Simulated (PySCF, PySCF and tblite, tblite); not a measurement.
# C10H8: a path driven as a shift of bonds, and NMR exchange

Aim: the barrier and rate of a shift of bonds in C10H8 (`C#CC1=C[C@@H]2C=C[C@@H]3[C@H]1[C@H]23`), and what it does to NMR lines.

Computed with tblite 0.8.0 (tight binding) and PySCF 2.14.0 (DFT, with response routines of our own); each step states its level. Atoms count from 0 throughout.

### Step 1. The starting structure

18 atoms, charge 0, multiplicity 1; geometry from: force field or distance geometry start.

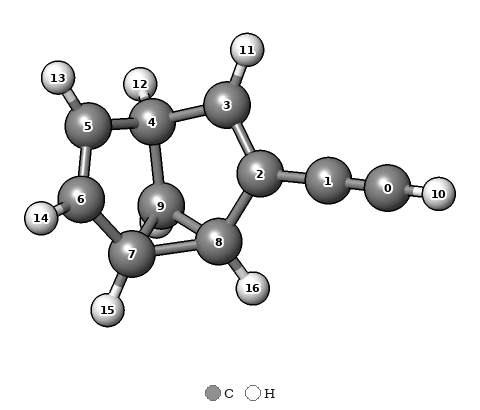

The starting geometry (carbon grey, hydrogen white), atoms numbered.

### Step 2. GFN2-xTB relaxation, start minimum

What the job is given:

```
{"job": {"xc": "GFN2-xTB", "basis": "xTB", "kind": "relax"}, "charge": 0, "multiplicity": 1}
C      3.703200     0.241300     0.397600
C      2.528200     0.126300     0.111100
C      1.174000    -0.027000    -0.201000
C      0.514400     0.732800    -1.127300
C     -0.946400     0.308400    -1.122800
C     -1.698600     1.173100    -0.131100
C     -1.684100     0.560100     1.068400
C     -1.048200    -0.780900     1.059700
C      0.334500    -1.070300     0.440800
C     -0.909300    -1.047100    -0.408500
H      4.721400     0.352700     0.644300
H      0.927000     1.534200    -1.692500
H     -1.406300     0.252300    -2.109700
H     -2.089100     2.153400    -0.338600
H     -2.114400     0.986100     1.976000
H     -1.515900    -1.547000     1.683900
H      0.800100    -2.019900     0.638900
H     -1.299300    -1.922300    -0.900700
```

Launch:

```
OMP_NUM_THREADS=1 python ens_run.py task.json out
```

This one command runs the whole study; its stages follow in the order run.

Output:

```text
step      E/eV     max force
  0    -689.69557    2.024
  1    -689.75059    3.818
  2    -689.82255    1.839
  3    -689.88749    0.927
  4    -689.92742    0.547
  5    -689.96670    0.687
  6    -689.98251    0.409
  7    -689.99968    0.358
  8    -690.01380    0.373
  9    -690.02950    0.375
 10    -690.04187    0.264
 11    -690.04938    0.209
 12    -690.05464    0.213
 13    -690.05943    0.204
 14    -690.06517    0.217
 15    -690.07190    0.204
 16    -690.07800    0.169
 17    -690.08204    0.125
 18    -690.08440    0.103
 19    -690.08591    0.089
 20    -690.08689    0.074
 21    -690.08755    0.059
 22    -690.08811    0.057
 23    -690.08875    0.067
 24    -690.08945    0.073
 25    -690.09014    0.063
 26    -690.09081    0.057
 27    -690.09159    0.064
 28    -690.09260    0.071
 29    -690.09393    0.081
 30    -690.09556    0.092
 31    -690.09749    0.106
 32    -690.09957    0.105
 33    -690.10141    0.085
 34    -690.10260    0.074
 35    -690.10332    0.067
 36    -690.10391    0.060
 37    -690.10442    0.048
 38    -690.10473    0.034
 39    -690.10490    0.029
 40    -690.10501    0.025
 41    -690.10511    0.022
 42    -690.10522    0.027
 43    -690.10531    0.026
 44    -690.10538    0.022
 45    -690.10544    0.023
 46    -690.10550    0.028
 47    -690.10558    0.030
 48    -690.10564    0.025
 49    -690.10568    0.014
 50    -690.10570    0.012
 51    -690.10572    0.020
 52    -690.10573    0.013
 53    -690.10574    0.009
 54    -690.10575    0.007
 55    -690.10576    0.005
 56    -690.10576    0.005
 57    -690.10576    0.004
 58    -690.10576    0.004
 59    -690.10576    0.004
 60    -690.10577    0.003
```

Run time: 0.45 s. Hardware: 1 thread of Arm Neoverse V1, shared host.

Gain 0.410 eV; displacement 0.19 Å root mean square.

### Step 3. Relaxed scan, to the middle

What the job is given:

```
{"job": {"xc": "GFN2-xTB", "basis": "xTB", "coordinate": [["d", [8, 7], 1], ["d", [3, 5], -1]], "kind": "drive"}, "charge": 0, "multiplicity": 1}
C      3.575180     0.331544     0.530969
C      2.440322     0.178670     0.167291
C      1.111412    -0.034919    -0.239220
C      0.408654     0.687278    -1.130798
C     -1.020642     0.212950    -1.188588
C     -1.540886     1.157872    -0.129606
C     -1.491087     0.588826     1.076159
C     -1.064139    -0.806473     0.974131
C      0.290461    -1.135531     0.288949
C     -0.991613    -1.145865    -0.487515
H      4.566336     0.478222     0.841044
H      0.748341     1.571472    -1.640534
H     -1.506426     0.259564    -2.160246
H     -1.780959     2.182896    -0.349704
H     -1.722477     1.059844     2.015001
H     -1.383604    -1.517250     1.722179
H      0.779137    -2.036455     0.630435
H     -1.426769    -2.026327    -0.931605
```

Output:

```text
point  coordinate     E/eV
  0     -0.537     -690.07194
  1     -0.376     -689.98099
  2     -0.189     -689.88688
  3     -0.001     -689.85720
```

It took 0.47 s on 1 thread of Arm Neoverse V1, shared host.

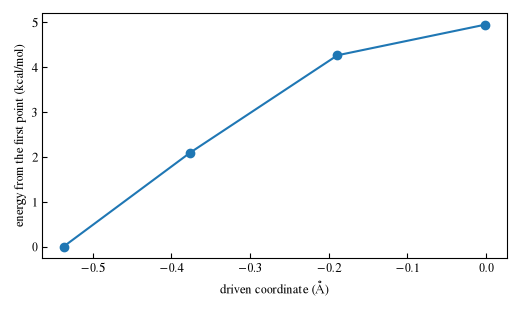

Energy along the scan.

### Step 4. Relaxed scan, from the middle, back

What the job is given:

```
{"job": {"xc": "GFN2-xTB", "basis": "xTB", "coordinate": [["d", [8, 7], 1], ["d", [3, 5], -1]], "kind": "drive"}, "charge": 0, "multiplicity": 1}
C      3.536426     0.366168     0.512186
C      2.388306     0.204293     0.191861
C      1.071825    -0.056277    -0.210711
C      0.238780     0.802978    -0.948393
C     -1.063908     0.123059    -1.245851
C     -1.262284     1.170833    -0.189096
C     -1.454273     0.565989     1.055148
C     -1.175392    -0.798887     0.953133
C      0.324389    -1.175507     0.196960
C     -1.007608    -1.185537    -0.488568
H      4.533412     0.520770     0.798086
H      0.605650     1.650937    -1.501293
H     -1.537368     0.183666    -2.213822
H     -1.554766     2.182532    -0.411408
H     -1.620880     1.091246     1.977380
H     -1.385536    -1.512415     1.731085
H      0.770766    -2.045534     0.646969
H     -1.436494    -2.086607    -0.902169
```

Output:

```text
point  coordinate     E/eV
  0     -0.094     -689.86484
  1     -0.189     -689.88801
  2     -0.285     -689.92933
  3     -0.377     -689.98303
  4     -0.459     -690.03430
  5     -0.537     -690.07242
  6     -0.613     -690.09662
  7     -0.688     -690.10456
```

It took 0.8 s on 1 thread of Arm Neoverse V1, shared host.

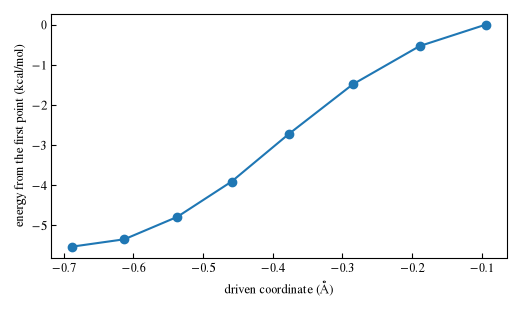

Energy along the scan.

### Step 5. Relaxed scan, from the middle, on

job is that of step 4.

Output:

```text
point  coordinate     E/eV
  0      0.092     -689.86366
  1      0.187     -689.88509
  2      0.284     -689.92707
  3      0.376     -689.98120
  4      0.459     -690.03283
  5      0.536     -690.07104
  6      0.613     -690.09556
  7      0.688     -690.10384
```

It took 0.79 s on 1 thread of Arm Neoverse V1, shared host.

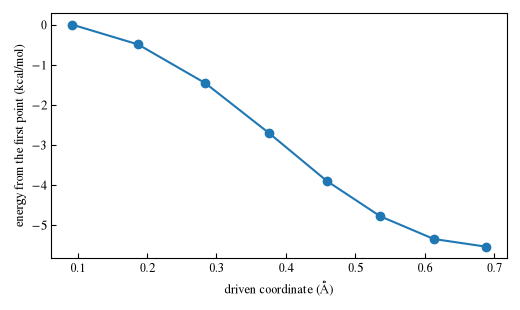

Energy along the scan.

### Step 6. Nudged elastic band, leg 1

What the job is given:

```
{"job": {"xc": "GFN2-xTB", "basis": "xTB", "kind": "neb"}, "charge": 0, "multiplicity": 1}
C      3.571347     0.335827     0.515257
C      2.436600     0.177065     0.153886
C      1.106596    -0.040447    -0.246814
C      0.400769     0.675169    -1.141296
C     -1.029445     0.202784    -1.188493
C     -1.542110     1.157421    -0.134403
C     -1.487011     0.598042     1.075697
C     -1.063960    -0.799040     0.982713
C      0.286824    -1.135841     0.293786
C     -0.998924    -1.150299    -0.476533
H      4.562253     0.487973     0.823400
H      0.739386     1.554554    -1.659851
H     -1.520078     0.242587    -2.158027
H     -1.780444     2.181454    -0.361075
H     -1.711828     1.077040     2.012155
H     -1.381163    -1.503082     1.738130
H      0.775482    -2.034842     0.640390
H     -1.437174    -2.033844    -0.911334
```

Output:

```text
image   E - E0 / eV
  0       0.0000
  1       0.0193
  2       0.1559
  3       0.2479
  4       0.1191
  5       0.0155
  6       0.0000
```

It took 1.7 s on 1 thread of Arm Neoverse V1, shared host; peak memory 0.19 GiB.

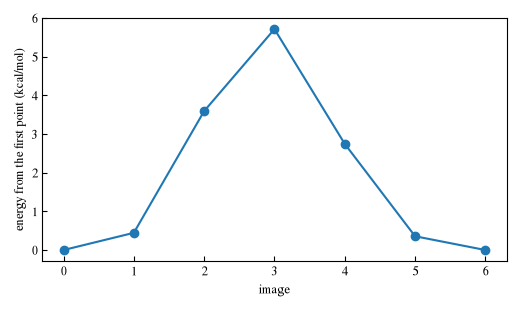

Energy along the band.

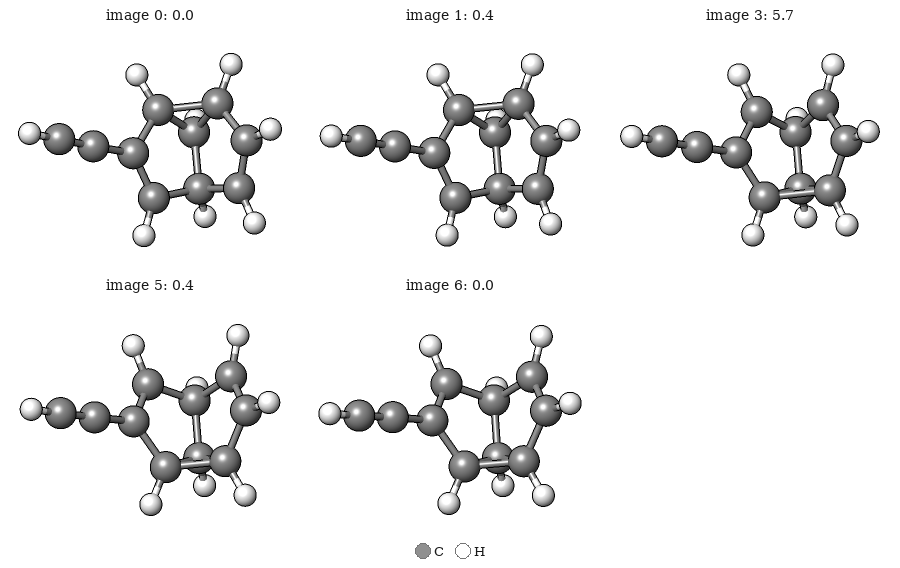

Images along the band, with energies in kcal/mol.

### Step 7. Saddle search, leg 1

What the job is given:

```
{"job": {"xc": "GFN2-xTB", "basis": "xTB", "kind": "saddle"}, "charge": 0, "multiplicity": 1}
C      3.541092     0.368415     0.500215
C      2.390422     0.205127     0.189802
C      1.073771    -0.063283    -0.207609
C      0.237841     0.799003    -0.944165
C     -1.063526     0.117240    -1.240780
C     -1.253561     1.172108    -0.190133
C     -1.452702     0.571338     1.058673
C     -1.186012    -0.792360     0.961892
C      0.328413    -1.179534     0.199171
C     -1.008439    -1.186960    -0.475452
H      4.538555     0.526285     0.781917
H      0.604428     1.641828    -1.504992
H     -1.534591     0.175823    -2.209464
H     -1.548289     2.181928    -0.419760
H     -1.611965     1.103627     1.978064
H     -1.384473    -1.502232     1.745749
H      0.765855    -2.047655     0.660709
H     -1.436822    -2.090698    -0.883837
```

Output:

```text
step      E/eV     max force
  0    -689.85781   0.0407
  1    -689.86056   0.1852
  2    -689.85968   0.0424
  3    -689.86064   0.0536
  4    -689.86078   0.0093
  5    -689.86078   0.0097
  6    -689.86078   0.0000
lowest wavenumbers (cm-1): -321.0 106.1 132.4 323.1 350.2 412.2
```

Run time: 3.2 s. Hardware: 1 thread of Arm Neoverse V1, shared host; peak memory 0.19 GiB.

Point group Cs; 1 imaginary mode, 321i cm⁻¹, carried by C5, C7, C8, C3. Steps downhill from it reached both ends.

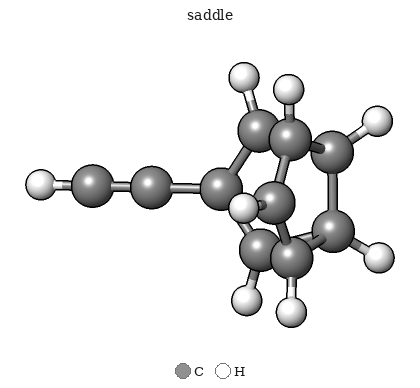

The saddle point.

[end of part 1 of 2]
